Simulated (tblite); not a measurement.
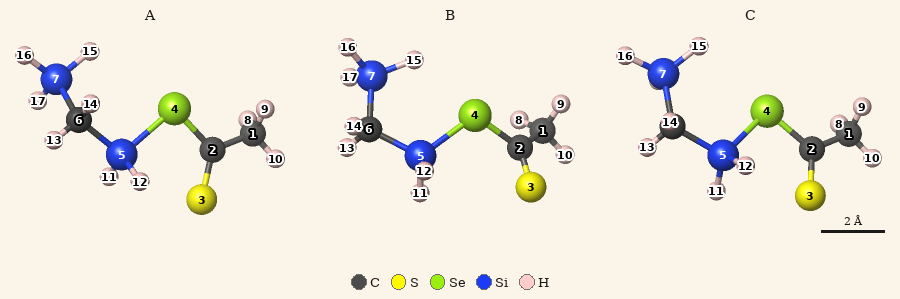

3 geometries from one relaxation of C$_{3}$H$_{10}$SSeSi$_{2}$, in shuffled order. Style: ball-and-stick. Shown from a free direction.

Level of theory: GFN2-xTB geometry optimisation, gas phase (tblite). 

Question: Put them in the order of the run, from the start to the converged end.

Answer: B, C, A. They are steps 0, 85, 193, at +45.8 kcal/mol, +1.14 kcal/mol relative to the last. After 193 geometry steps the energy has fallen by 45.8 kcal/mol. The largest moves after the best rigid fit, 1.41 Å, are those of H13 and H14. By element the largest moves are H 1.41 Å, S 1.28 Å, C 0.59 Å, Si 0.50 Å, Se 0.50 Å. Some distances before and after: S3–Si5 3.759 → 3.162 Å, Se4–Si7 3.550 → 3.896 Å, C2–S3 1.418 → 1.631 Å, Se4–Si5 2.248 → 2.326 Å. Bond angles that change, for instance: C2–Se4–Si5 111.9° → 96.5°, Se4–Si5–C6 114.5° → 104.8°, H11–Si5–H12 106.1° → 113.6°. Among other motions, groups turn about Si5–C6 by about 55°, C6–Si7 by about 50°, C2–Se4 by about 40°.

Cost: the GFN2-xTB geometry optimisation behind this (17 atoms in its input) took 1.7 s of wall time on one thread of Arm Neoverse V2, with a peak memory of 0.18 GiB. The host was shared with other jobs, which can slow a run.
